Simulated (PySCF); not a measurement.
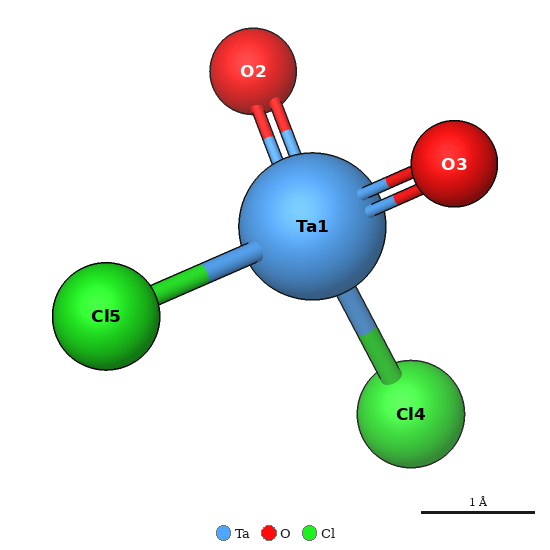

The view is orthographic, and the bar gives the scale. State: charge −1, singlet. The geometry was computed by an optimisation with PBE0-D3(BJ)/def2-SVP. No frequency run is at hand to confirm it as a minimum.

Give an XYZ file in the frame of the picture: x to the right, y up, z towards the viewer, origin at the mean of the atomic positions.

```xyz
5
TaCl2O2
Ta   0.04   0.11   0.01
O   -0.48   1.49  -0.93
O    1.31   0.67   1.08
Cl   0.92  -1.57  -1.46
Cl  -1.80  -0.70   1.30
```

Cost: the PBE0-D3(BJ)/def2-SVP geometry optimisation behind this (5 atoms in its input) took 61 s (wall time) on one thread (processor not recorded).
